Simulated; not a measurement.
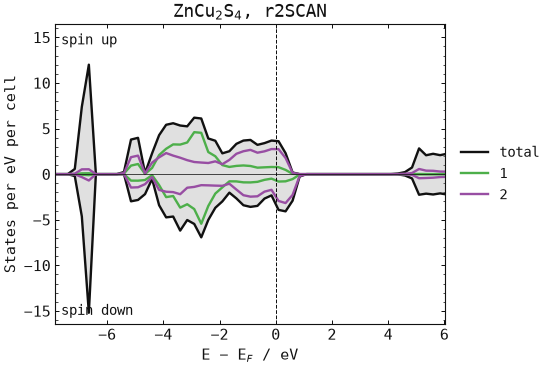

Density of states. Energies are counted from the Fermi level. The partial curves are projected on Löwdin-orthogonalised atomic shells; they sum to less than the total at higher energies, where shells without a projector contribute. Spin-down states are drawn negative.

The material is ZnCu₂S₄, space group P1, 7 atoms in the cell, a cell with substituted atoms.

Method: DFT with r2SCAN, PAW plane waves, spin-polarised, 4×4×4 k mesh, 500 eV cutoff, Gaussian smearing of 0.17 eV.

### The numbered curves are projections. Which is which? The candidates: Cu 3d, S 3p.

1 is Cu 3d; 2 is S 3p.

### Metal or insulator, and how many states lie at the Fermi level?

It is a metal. The density of states at the Fermi level is about 6.8 per eV and cell (mean within 0.25 eV), or 0.97 per atom.

The structure was built from a prototype or by substitution, so it need not be a known phase. The atoms aren't at rest in this cell (largest force 2.8 eV/Å), so the relaxed material can differ.

Timing: the run behind this (7 atoms in its input) needed 4.9 min of wall time on one thread (processor not recorded). The program was a development build.
